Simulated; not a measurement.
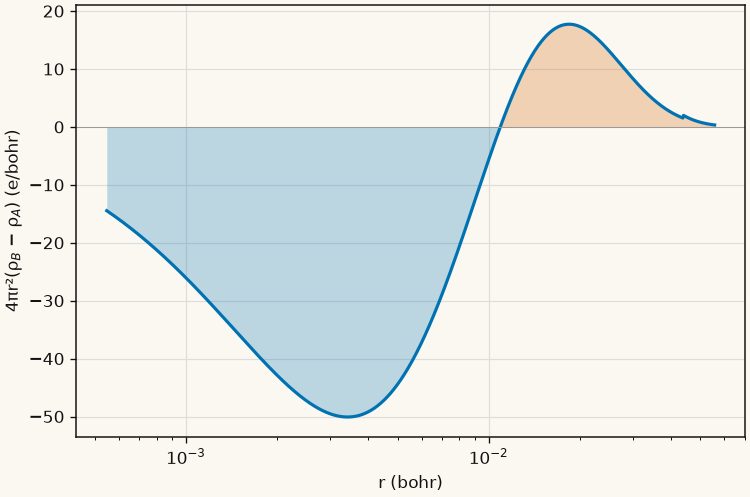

Two nuclei with the same 2 electrons, 1s2, were computed: Hs¹⁰⁶⁺; U⁹⁰⁺. All numbers are computed, not measured: Dirac Kohn-Sham, LDA (Slater exchange, Perdew-Wang correlation), spin-unpolarised, spherical densities, finite nucleus (the in-house radial solver).

The plot shows the radial density of run B less that of run A; on the logarithmic r axis, areas aren't charges.

### Which run is A and which is B? Where does the charge move?

A is Hs¹⁰⁶⁺; B is U⁹⁰⁺. B holds 0.32 electrons more than A where the difference is positive (most at r = 0.018 bohr) and 0.32 electrons fewer where it is negative (most at r = 0.0034 bohr), with no net change. The larger nuclear charge draws every shell in.

Time and hardware: two timed runs behind this took 0.01 s of wall time each, on one thread (processor not recorded).
